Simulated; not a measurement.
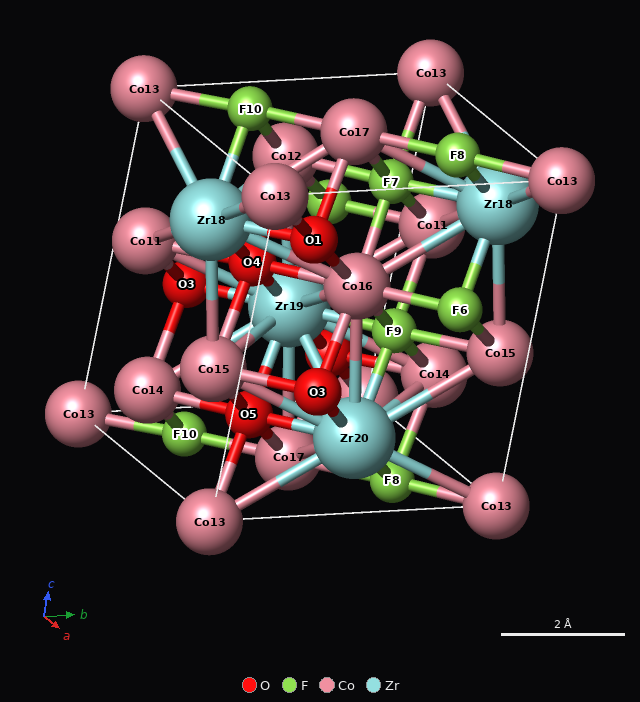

Figure 1. The structure as given in the input (ball-and-stick view of the cell of the calculation, seen at an oblique angle; atoms are numbered from 1 in the order of the input).

Run report: Zr$_{3}$Co$_{7}$O$_{5}$F$_{5}$, geometry relaxation (part 1 of 5)

- system: Zr$_{3}$Co$_{7}$O$_{5}$F$_{5}$ (P1, 20 atoms in the cell)
- method: DFT PBE, scalar-relativistic, plane waves, PAW

The structure was built on a prototype by a generator; it need not be a known phase. The run did not end well. It belongs to a series of runs on one base structure; here: elements placed on the rock salt lattice with unlike neighbours. Figures and captions count atoms from 1; the log counts them from 0 in places.

### What the program printed
```
Engine: dft, aarch64-unknown-linux-gnu
Pseudopotentials: kind: paw
Pseudopotential: O, paw, valence charge 6, recommended cutoff 420 eV (normal), O.paw
Pseudopotential: F, paw, valence charge 7, recommended cutoff 420 eV (normal), F.paw
Pseudopotential: Co, paw, valence charge 17, recommended cutoff 420 eV (normal), Co.paw
Pseudopotential: Zr, paw, valence charge 12, recommended cutoff 420 eV (normal), Zr.paw
Functional definition: PBE
  parameter kappa = 0.804
  parameter beta = 0.06672455060314922
  exchange = pbe_x(kappa = kappa, mu = beta*pi^2/3)
  correlation = pbe_c(beta = beta)
Crystal: 20 atoms, lattice volume = 143.884 Å³
Basis set: ecut = 420 eV, 2781 PW (Γ), exchange–correlation on 64×64×100 points (8 copies of the dense FFT grid, shifted against one another)
Bands: 145, of which v1, the nominal top of the filled ones, is band 110 counted from 1 (109 counted from 0)
Symmetry: 1 space group operations
k-points: 9 of 18 (time reversal used)
Non-local potential: O, projectors of the file, l = 0: 2, l = 1: 2, l = 2: 1
Non-local potential: F, projectors of the file, l = 0: 2, l = 1: 2, l = 2: 1
Non-local potential: Co, projectors of the file, l = 0: 3, l = 1: 2, l = 2: 3, l = 3: 1
Non-local potential: Zr, projectors of the file, l = 0: 3, l = 1: 2, l = 2: 2, l = 3: 2
PAW form: soft (Blöchl's): semilocal exchange-correlation on the pseudo side does not see the compensation charge
PAW one-centre angular grid: O, 110 points (default); XC on 64 Gauss nodes
PAW one-centre angular grid: F, 110 points (default); XC on 64 Gauss nodes
PAW one-centre angular grid: Co, 590 points (default); XC on 64 Gauss nodes
PAW one-centre angular grid: Zr, 590 points (default); XC on 64 Gauss nodes
Initial density: superposition of atomic densities (chi_scale 0.1, normalization cell, long waves kept (reshape's long-wave potential 0.26 eV rms))
Starting moments: Σ|m| = 21 μB on 7 of 20 sites
Initial wavefunctions: pseudopotential atomic-orbital guess
Functional: x = pbe(κ = 0.804, μ = 0.2195149727645171), c = pbe(β = 0.06672455060314922)
SCF iter   1: F=—  HF=-55338.634483 eV  |F-HF|=—  |Δ(HF+E_count)|=         —  Δρ=4.87e-1 (↑1.69e-1 ↓4.87e-1)  dr2=4.34e2  dr2_m=6.00e1  M=5.803 μB ∫|m|=6.256 μB  β_m=0.30  ethr=3.10e-3  ⟨swp⟩=5.7  Hψ=8852  notcnv=0  defer=24
preconditioner: auto → Kerker (q_TF=auto, 2.928 Å⁻¹)  [metal: Δε(μ)=0.017 eV  Ē_g=16.766 eV  σ=0.100 eV  W_gap=0.10  n_scr=62 (ndim 8)  ℏωp=38.9 eV  f_vac=0.000  D(μ)=8.86/eV (n_scr^D=88)]
spin=Collinear: Kerker preconditioning applied to the charge; magnetization (m = ρ↑ − ρ↓) channel mixes plain (no charge-response kernel on spin).
SCF iter   2: F=—  HF=-55282.885929 eV  |F-HF|=—  |Δ(HF+E_count)|=    5.57e1  Δρ=1.30e-1 (↑1.16e-1 ↓1.30e-1)  dr2=4.96e1  dr2_m=1.22e1  M=13.954 μB ∫|m|=14.652 μB  β_m=0.30  ethr=3.10e-3  ⟨swp⟩=4.0  Hψ=6219  notcnv=0  defer=359
SCF iter   3: F=—  HF=-55278.412593 eV  |F-HF|=—  |Δ(HF+E_count)|=    4.47e0  Δρ=1.76e-1 (↑9.86e-2 ↓1.76e-1)  dr2=7.28e1  dr2_m=1.76e1  M=13.271 μB ∫|m|=14.043 μB  β_m=0.30  ethr=3.10e-3  ⟨swp⟩=2.9  Hψ=5436  notcnv=0  defer=353
SCF iter   4: F=—  HF=-55275.975816 eV  |F-HF|=—  |Δ(HF+E_count)|=    2.44e0  Δρ=1.33e-1 (↑9.95e-2 ↓1.33e-1)  dr2=1.78e1  dr2_m=1.51e1  M=12.906 μB ∫|m|=13.781 μB  β_m=0.30  ethr=3.10e-3  ⟨swp⟩=2.3  Hψ=3745  notcnv=0  defer=364
SCF iter   5: F=—  HF=-55272.832365 eV  |F-HF|=—  |Δ(HF+E_count)|=    3.14e0  Δρ=1.15e-1 (↑1.15e-1 ↓8.88e-2)  dr2=4.79e0  dr2_m=1.26e1  M=13.034 μB ∫|m|=14.243 μB  β_m=0.30  ethr=3.10e-3  ⟨swp⟩=3.4  Hψ=3967  notcnv=0  defer=364
SCF iter   6: F=—  HF=-55273.524575 eV  |F-HF|=—  |Δ(HF+E_count)|=   6.92e-1  Δρ=9.02e-2 (↑9.02e-2 ↓8.34e-2)  dr2=2.21e0  dr2_m=9.26e0  M=11.808 μB ∫|m|=13.116 μB  β_m=0.30  ethr=2.18e-3  ⟨swp⟩=2.7  Hψ=4235  notcnv=0  defer=384
Mixer restart at iter 6: flushing history
spin-set hold released at iteration 6 (the charge has settled, or the pull on large starting moments outlasts its swing): the magnetisation degrees of freedom join the quasi-Newton model from the next iteration; the mixer history was flushed
SCF iter   7: F=—  HF=-55274.057941 eV  |F-HF|=—  |Δ(HF+E_count)|=   5.33e-1  Δρ=6.90e-2 (↑6.90e-2 ↓6.55e-2)  dr2=1.51e0  dr2_m=5.53e0  M=11.489 μB ∫|m|=12.692 μB  β_m=0.60  ethr=1.00e-3  ⟨swp⟩=2.3  Hψ=2921  notcnv=0  defer=384
SCF iter   8: F=—  HF=-55275.214289 eV  |F-HF|=—  |Δ(HF+E_count)|=    1.16e0  Δρ=9.16e-2 (↑4.82e-2 ↓9.16e-2)  dr2=1.39e1  dr2_m=3.26e0  M=10.745 μB ∫|m|=11.878 μB  β_m=0.72  ethr=6.85e-4  ⟨swp⟩=2.8  Hψ=4836  notcnv=0  defer=381
SCF iter   9: F=—  HF=-55275.020444 eV  |F-HF|=—  |Δ(HF+E_count)|=   1.94e-1  Δρ=5.84e-2 (↑1.63e-2 ↓5.84e-2)  dr2=6.22e0  dr2_m=6.44e-1  M=10.406 μB ∫|m|=11.170 μB  β_m=0.52  ethr=6.85e-4  ⟨swp⟩=2.9  Hψ=5201  notcnv=0  defer=367
SCF iter  10: F=—  HF=-55274.798077 eV  |F-HF|=—  |Δ(HF+E_count)|=   2.22e-1  Δρ=2.13e-2 (↑8.09e-3 ↓2.13e-2)  dr2=9.78e-1  dr2_m=7.81e-2  M=10.397 μB ∫|m|=11.157 μB  β_m=0.47  ethr=6.85e-4  ⟨swp⟩=2.1  Hψ=3162  notcnv=0  defer=367
SCF iter  11: F=—  HF=-55274.768943 eV  |F-HF|=—  |Δ(HF+E_count)|=   2.91e-2  Δρ=7.39e-3 (↑3.44e-3 ↓7.39e-3)  dr2=1.30e-1  dr2_m=1.36e-2  M=10.401 μB ∫|m|=11.133 μB  β_m=0.50  ethr=4.45e-4  ⟨swp⟩=2.0  Hψ=2499  notcnv=0  defer=367
SCF iter  12: F=—  HF=-55274.766866 eV  |F-HF|=—  |Δ(HF+E_count)|=   2.08e-3  Δρ=6.38e-3 (↑2.26e-3 ↓6.38e-3)  dr2=7.69e-2  dr2_m=1.10e-2  M=10.422 μB ∫|m|=11.136 μB  β_m=0.54  ethr=5.91e-5  ⟨swp⟩=1.9  Hψ=2597  notcnv=0  defer=364
SCF iter  13: F=—  HF=-55274.771603 eV  |F-HF|=—  |Δ(HF+E_count)|=   4.74e-3  Δρ=6.13e-3 (↑3.46e-3 ↓6.13e-3)  dr2=8.39e-2  dr2_m=5.98e-3  M=10.473 μB ∫|m|=11.170 μB  β_m=0.44  ethr=3.50e-5  ⟨swp⟩=2.0  Hψ=3065  notcnv=0  defer=364
SCF iter  14: F=—  HF=-55274.765741 eV  |F-HF|=—  |Δ(HF+E_count)|=   5.86e-3  Δρ=3.06e-3 (↑1.59e-3 ↓3.06e-3)  dr2=1.87e-2  dr2_m=2.24e-3  M=10.453 μB ∫|m|=11.137 μB  β_m=0.53  ethr=3.50e-5  ⟨swp⟩=1.4  Hψ=2538  notcnv=0  defer=364
SCF iter  15: F=—  HF=-55274.766249 eV  |F-HF|=—  |Δ(HF+E_count)|=   5.08e-4  Δρ=3.90e-3 (↑1.24e-3 ↓3.90e-3)  dr2=3.21e-2  dr2_m=2.87e-3  M=10.438 μB ∫|m|=11.114 μB  β_m=0.38  ethr=8.48e-6  ⟨swp⟩=2.0  Hψ=2763  notcnv=0  defer=364
SCF iter  16: F=—  HF=-55274.764950 eV  |F-HF|=—  |Δ(HF+E_count)|=   1.30e-3  Δρ=9.44e-4 (↑4.26e-4 ↓9.44e-4)  dr2=1.68e-3  dr2_m=2.53e-4  M=10.443 μB ∫|m|=11.111 μB  β_m=0.51  ethr=8.48e-6  ⟨swp⟩=1.8  Hψ=2314  notcnv=0  defer=364
SCF iter  17: F=—  HF=-55274.765012 eV  |F-HF|=—  |Δ(HF+E_count)|=   6.27e-5  Δρ=1.15e-3 (↑3.37e-4 ↓1.15e-3)  dr2=2.56e-3  dr2_m=2.79e-4  M=10.440 μB ∫|m|=11.105 μB  β_m=0.51  ethr=7.65e-7  ⟨swp⟩=2.0  Hψ=2694  notcnv=0  defer=364
SCF iter  18: F=—  HF=-55274.764988 eV  |F-HF|=—  |Δ(HF+E_count)|=   2.45e-5  Δρ=1.22e-3 (↑3.31e-4 ↓1.22e-3)  dr2=2.75e-3  dr2_m=2.93e-4  M=10.439 μB ∫|m|=11.104 μB  β_m=0.36  ethr=7.65e-7  ⟨swp⟩=2.0  Hψ=2722  notcnv=0  defer=364
SCF iter  19: F=—  HF=-55274.764861 eV  |F-HF|=—  |Δ(HF+E_count)|=   1.27e-4  Δρ=3.42e-4 (↑1.29e-4 ↓3.42e-4)  dr2=1.98e-4  dr2_m=3.59e-5  M=10.438 μB ∫|m|=11.101 μB  β_m=0.40  ethr=7.65e-7  ⟨swp⟩=1.1  Hψ=2337  notcnv=0  defer=364
SCF iter  20: F=—  HF=-55274.764830 eV  |F-HF|=—  |Δ(HF+E_count)|=   3.09e-5  Δρ=2.37e-4 (↑1.36e-4 ↓2.37e-4)  dr2=1.37e-4  dr2_m=9.71e-6  M=10.437 μB ∫|m|=11.100 μB  β_m=0.35  ethr=9.02e-8  ⟨swp⟩=1.9  Hψ=2505  notcnv=0  defer=364
SCF iter  21: F=—  HF=-55274.764827 eV  |F-HF|=—  |Δ(HF+E_count)|=   3.74e-6  Δρ=2.08e-4 (↑8.40e-5 ↓2.08e-4)  dr2=8.73e-5  dr2_m=1.28e-5  M=10.437 μB ∫|m|=11.100 μB  β_m=0.32  ethr=6.23e-8  ⟨swp⟩=1.8  Hψ=2401  notcnv=0  defer=364
SCF iter  22: F=—  HF=-55274.764802 eV  |F-HF|=—  |Δ(HF+E_count)|=   2.41e-5  Δρ=2.04e-4 (↑5.20e-5 ↓2.04e-4)  dr2=7.18e-5  dr2_m=1.10e-5  M=10.437 μB ∫|m|=11.100 μB  β_m=0.24  ethr=3.97e-8  ⟨swp⟩=1.0  Hψ=2266  notcnv=0  defer=364
SCF iter  23: F=—  HF=-55274.764800 eV  |F-HF|=—  |Δ(HF+E_count)|=   2.43e-6  Δρ=8.96e-5 (↑2.10e-5 ↓8.96e-5)  dr2=1.49e-5  dr2_m=2.25e-6  M=10.438 μB ∫|m|=11.100 μB  β_m=0.24  ethr=3.27e-8  ⟨swp⟩=1.0  Hψ=2246  notcnv=0  defer=364
SCF iter  24: F=—  HF=-55274.764799 eV  |F-HF|=—  |Δ(HF+E_count)|=   5.77e-7  Δρ=3.46e-5 (↑1.67e-5 ↓3.46e-5)  dr2=3.16e-6  dr2_m=2.61e-7  M=10.437 μB ∫|m|=11.100 μB  β_m=0.22  ethr=6.77e-9  ⟨swp⟩=1.1  Hψ=2247  notcnv=0  defer=364
SCF iter  25: F=—  HF=-55274.764799 eV  |F-HF|=—  |Δ(HF+E_count)|=   1.69e-7  Δρ=2.26e-5 (↑9.52e-6 ↓2.26e-5)  dr2=1.08e-6  dr2_m=1.87e-7  M=10.438 μB ∫|m|=11.100 μB  β_m=0.25  ethr=1.44e-9  ⟨swp⟩=1.0  Hψ=2246  notcnv=0  defer=364
SCF iter  26: F=—  HF=-55274.764799 eV  |F-HF|=—  |Δ(HF+E_count)|=   4.03e-8  Δρ=9.53e-6 (↑8.40e-6 ↓9.53e-6)  dr2=2.47e-7  dr2_m=6.46e-8  M=10.438 μB ∫|m|=11.100 μB  β_m=0.36  ethr=4.89e-10  ⟨swp⟩=2.1  Hψ=2506  notcnv=0  defer=364
SCF iter  27: F=—  HF=-55274.764799 eV  |F-HF|=—  |Δ(HF+E_count)|=   1.65e-8  Δρ=1.60e-5 (↑6.42e-6 ↓1.60e-5)  dr2=3.18e-7  dr2_m=9.79e-8  M=10.438 μB ∫|m|=11.100 μB  β_m=0.50  ethr=1.12e-10  ⟨swp⟩=2.0  Hψ=2749  notcnv=0  defer=364
SCF iter  28: F=—  HF=-55274.764799 eV  |F-HF|=—  |Δ(HF+E_count)|=   8.58e-8  Δρ=2.98e-5 (↑8.35e-6 ↓2.98e-5)  dr2=1.58e-6  dr2_m=1.96e-7  M=10.437 μB ∫|m|=11.100 μB  β_m=0.34  ethr=1.12e-10  ⟨swp⟩=2.0  Hψ=4221  notcnv=0  defer=364  recentre
SCF iter  29: F=-55274.764799 eV  HF=-55274.764799 eV  |F-HF|=8.39e-8  |Δ(HF+E_count)|=   6.28e-8  Δρ=6.51e-6 (↑3.15e-6 ↓6.51e-6)  dr2=9.52e-8  dr2_m=1.03e-8  M=10.438 μB ∫|m|=11.100 μB  ethr=4.55e-11  ⟨swp⟩=9.4  Hψ=13018  notcnv=0
SCF 1 converged in 29 iterations: F = -55274.764799 eV  dr2 = 9.52e-8
  greatest PAW one-centre occupation: 1.006 electrons in one spin orbital (limit 2), on the Co atom at site 11 (counted from 0), in its partial waves of l = 1
relax step   1: F+E_penalty+E_count = -55274.76479914 eV  Δ(F+E_penalty+E_count) = +0.000e0 eV  max|allowed force component| = 3.672e0 eV/Å  Δτ_max = 0.0000 Å  P = +178.036 GPa  Ω = 143.884 Å³  (29 SCF iters, dr2 threshold 1.00e-7 eV, accepted)
Crystal: 20 atoms, lattice volume = 164.095 Å³
Basis set: ecut = 420 eV, 3229 PW (Γ), exchange–correlation on 64×64×100 points (8 copies of the dense FFT grid, shifted against one another)
Initial density: handed on by an earlier stage of this run
Starting moments: Σ|m| = 21 μB on 7 of 20 sites; this step starts from the density that it was given
Initial wavefunctions: those handed on with the density
```

The PBE cell relaxation behind this (20 atoms in its input) was stopped at its time limit after 16 min of wall time on 4 threads of Arm Neoverse N1, with a peak memory of 0.89 GiB. Command: `dft run input.yaml --threads 4 --pin off --max-ram 9216MiB --backend cpu --events-out ev --progress --plain --runs-dir out`. The host was shared with other jobs. The program was a development build.
